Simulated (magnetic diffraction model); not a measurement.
# LaCe₄Ti₂Ru₁₀Si₈: nuclear and magnetic neutron lines

A calculated neutron powder pattern of LaCe₄Ti₂Ru₁₀Si₈, tetragonal, space group I4/mmm (No. 139); a = 4.228 Å and c = 49.250 Å, at a wavelength of 2.41 Å. The crystal is hypothetical, and its magnetic structure is assumed: sine-modulated order with propagation vector (0, 0, ⅓), moments of up to 1.4 μ_B on Ce along a; form factor of Ce³⁺. Intensities are relative to the strongest nuclear line (100). A magnetic line at 0.93° (0 0 ⅓) lies below the plotted angles.

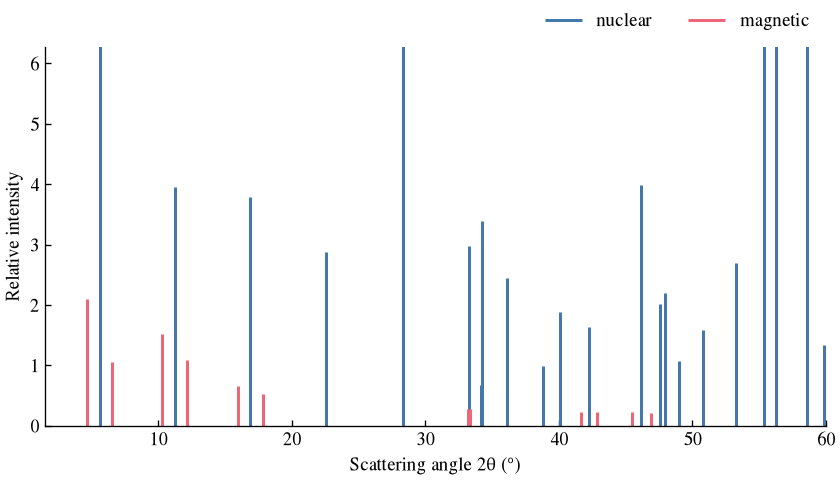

Order with this vector puts magnetic lines where the nuclei give none: the strongest in the plot, 0 0 5/3, is at 4.7°, followed by 0 0 11/3 at 10.3°. Past 37° no magnetic part reaches 12 % of the strongest one here. Two things weaken it with growing angle: the geometric (Lorentz) factor of a powder pattern, and the form factor of the magnetic electrons. The scale is enlarged, so strong nuclear lines run off the top.
